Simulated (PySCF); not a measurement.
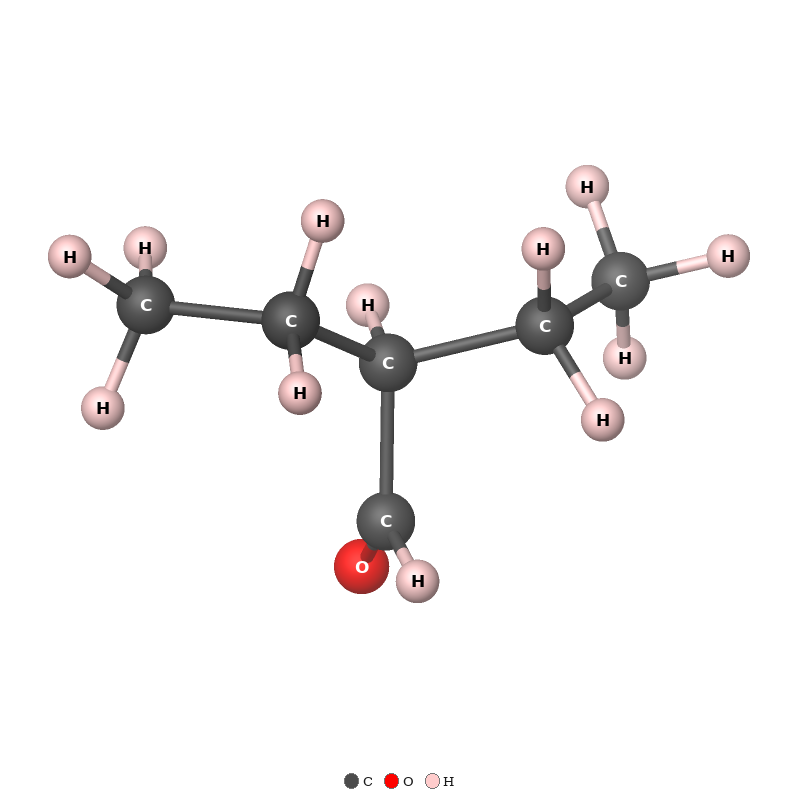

Geometry: a frame of a GFN2-xTB molecular-dynamics simulation, not a minimum. Properties computed with PBE0/pcSseg-1, gas phase (PySCF 2.14.0).

What does the calculation give?

The species is C₆H₁₂O (`CCC(C=O)CC`).
- dipole moment: 2.63 D
- HOMO energy (Kohn–Sham orbital): −7.14 eV
- LUMO energy (Kohn–Sham orbital): −0.45 eV
- HOMO–LUMO gap: 6.69 eV

Timing: the PBE0/pcSseg-1 NMR shielding run behind this (19 atoms in its input) took 67 s on one thread (processor not recorded).
